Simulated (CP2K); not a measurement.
# The C K edge of acrylonitrile in the gas phase

Acrylonitrile (C₃H₃N) as a free molecule: its C 1s excitations, computed by linear-response time-dependent DFT in CP2K (PBE with 45 % exact exchange, aug-cc-pVDZ basis) at a relaxed geometry; the core level is corrected by the GW2X method. Each line is drawn as a Gaussian of 0.5 eV full width. Dashed lines mark the ionisation thresholds.

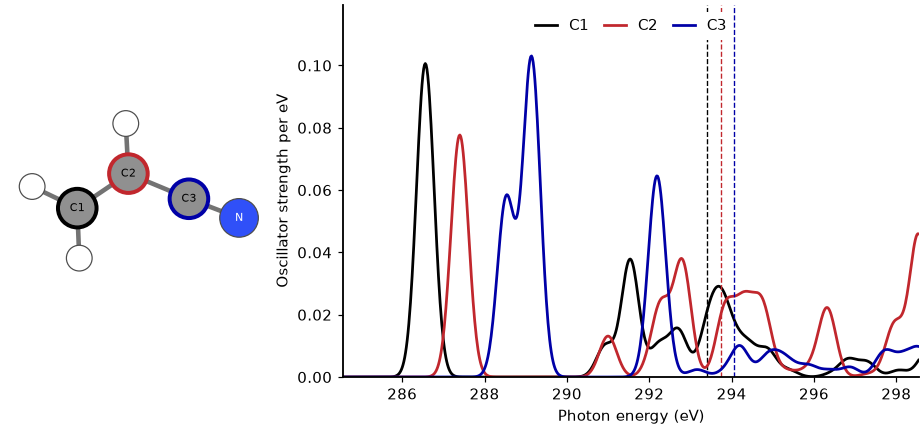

**Which C atom has its first maximum at the lowest photon energy?** C1 (bonded to C and two H), at 286.6 eV.

**How far apart are the first maxima of C1 and C3?** 2.0 eV.

The level of C3 is the deepest: its ionisation energy, 294.1 eV, exceeds that of C1 by 0.7 eV. Against measured spectra such C 1s lines come out up to 2.5 eV too high, by how much varies from molecule to molecule. Vibrations aren't included. Lines above the threshold stand for a continuum and depend on the basis set.

The run (CP2K, core-level spectrum, PBEh(45%), all-electron, C3H3N, 7 atoms, basis aug-cc-pVDZ) took 20 s on 2 threads of Arm Neoverse V1, shared host.
